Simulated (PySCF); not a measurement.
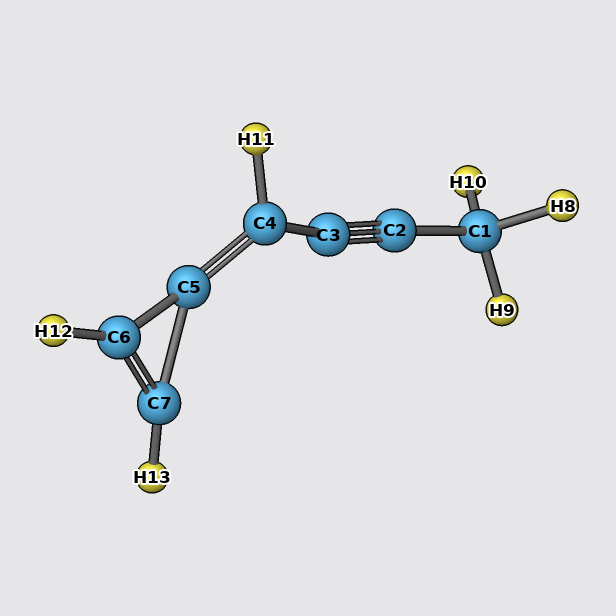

The questions are on isotropic NMR shieldings of the H atoms. Geometry: a frame of a GFN2-xTB molecular-dynamics simulation, not a minimum. Properties computed with GIAO PBE0/pcSseg-1 NMR shielding, non-relativistic, gas phase (PySCF 2.14.0).

Give the isotropic NMR shieldings of the H atoms atom by atom.

```json
{"atom": "H8", "σ (ppm)": "27.88"}
{"atom": "H9", "σ (ppm)": "29.62"}
{"atom": "H10", "σ (ppm)": "30.74"}
{"atom": "H11", "σ (ppm)": "25.91"}
{"atom": "H12", "σ (ppm)": "23.01"}
{"atom": "H13", "σ (ppm)": "22.52"}
```

The PBE0/pcSseg-1 NMR shielding run behind this (13 atoms in its input) took 34 s of wall time on one thread (processor not recorded).
